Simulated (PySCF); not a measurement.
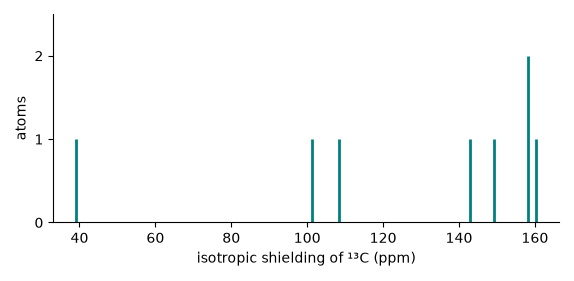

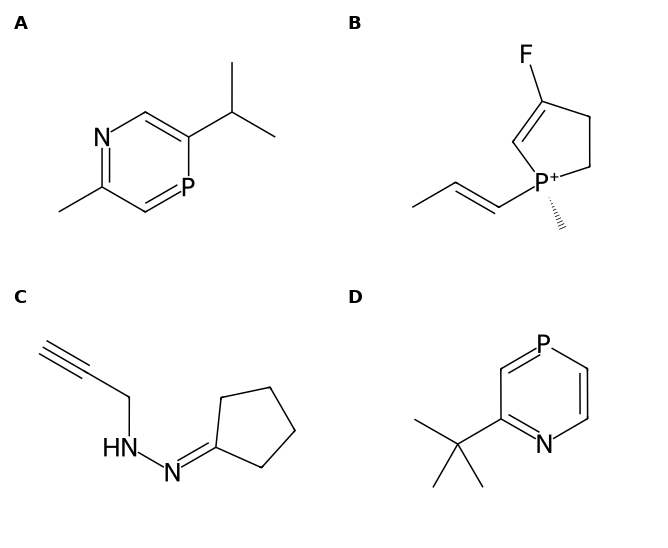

The sticks are computed shieldings of one of the molecules, for one fixed geometry (GFN2-xTB) with near-equal lines merged to their mean. Low shielding means a high chemical shift. Method: GIAO PBE0/pcSseg-1 NMR shielding, non-relativistic, gas phase (PySCF 2.14.0).

Question: Match the spectrum to a structure.

Answer: C, `C#CCNN=C1CCCC1`. Its 8 C atoms give lines at 39.1, 101.3, 108.3, 142.8, 149.2, 158.1 (2 atoms), 160.3 ppm.

The geometry is semi-empirical. Around P such bond lengths and angles can be off by a tenth of an ångström or more and by several degrees, and values that hang on the shape move with them.

Cost: 4 timed runs behind this (PBE0/pcSseg-1 NMR shielding; inputs of 22 to 23 atoms) took 46 to 86 s of wall time each, on one thread of Arm Neoverse V1. The hosts were shared, so the times are rough.
